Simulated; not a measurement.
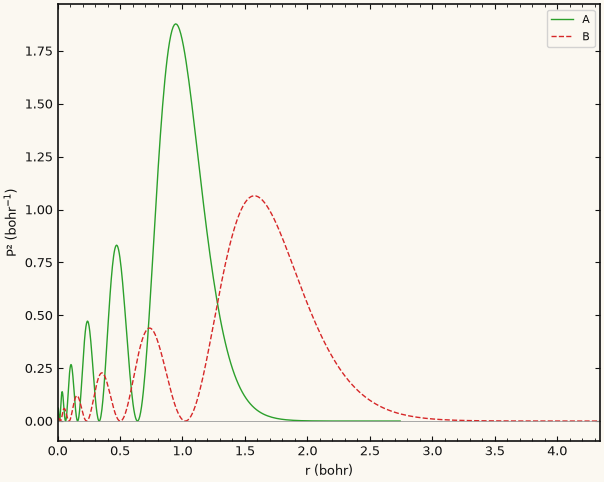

Two nuclei with the same 55 electrons, [Xe] 6s1 (high spin), were computed: Lu¹⁶⁺; Pa³⁶⁺. Method: scalar-relativistic Kohn-Sham, PBE, spin-polarised, spherical densities, finite nucleus; computed with the in-house radial solver.

The plot shows P² of the 6s up orbital in both runs (large components where relativistic).

Assign A and B.

Answer. A is Pa³⁶⁺ (⟨r⟩ = 0.907 bohr, eigenvalue −833.5 eV); B is Lu¹⁶⁺ (⟨r⟩ = 1.55 bohr, eigenvalue −222.6 eV). The larger nuclear charge pulls the orbital in.

Cost: of two timed runs behind this, the shorter took 0.24 s of wall time and the longer 0.25 s, on one thread (processor not recorded).
